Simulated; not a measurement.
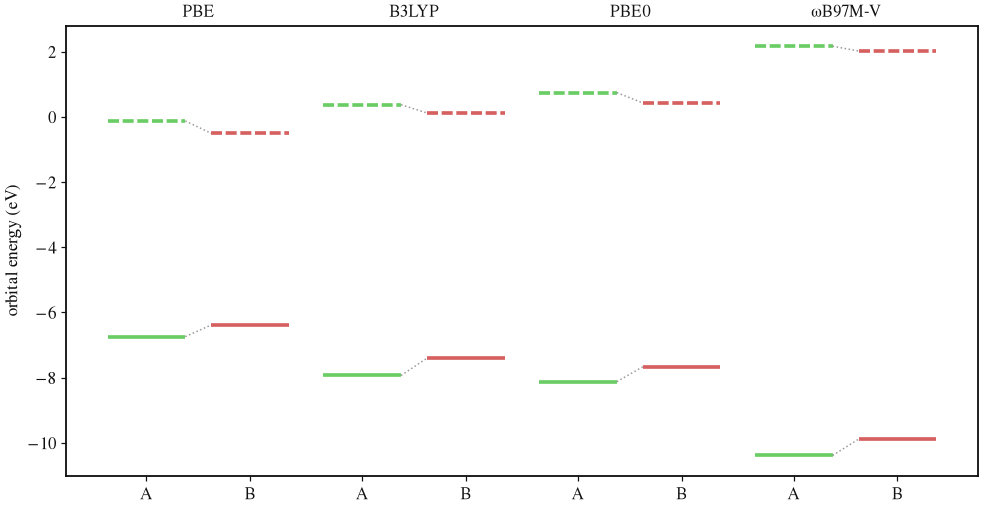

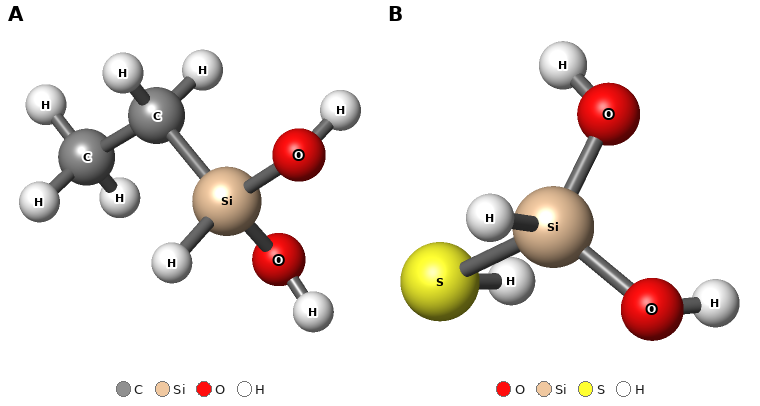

One change: A, C₂H₈O₂Si (SMILES CC[SiH](O)O), becomes B, SiH₄SO₂ (SMILES O[SiH](O)S). C₂H₅ on Si is replaced by SH. HOMO (solid) and LUMO (dashed) computed in def2-TZVPP at PBE0-D4/def2-TZVP geometries, both minima by their frequencies, gas phase. Empty levels above zero depend strongly on the basis.

Question: What does the change do to HOMO and LUMO?

Answer: PBE: the HOMO rises by 0.36 eV, the LUMO falls by 0.38 eV, and the separation goes from 6.62 to 5.88 eV. B3LYP: the HOMO rises by 0.53 eV, the LUMO falls by 0.25 eV, and the separation goes from 8.31 to 7.52 eV. PBE0: the HOMO rises by 0.46 eV, the LUMO falls by 0.31 eV, and the separation goes from 8.86 to 8.10 eV. ωB97M-V: the HOMO rises by 0.50 eV, the LUMO falls by 0.15 eV, and the separation goes from 12.55 to 11.91 eV.

Question: Do the functionals agree on the effect?

Answer: They agree on the direction for both levels; the HOMO shift lies between 0.36 and 0.53 eV and the LUMO shift between −0.38 and −0.15 eV, while the separations themselves differ by up to 6.0 eV between functionals.

Known limits of this run: one conformer of each flexible molecule.
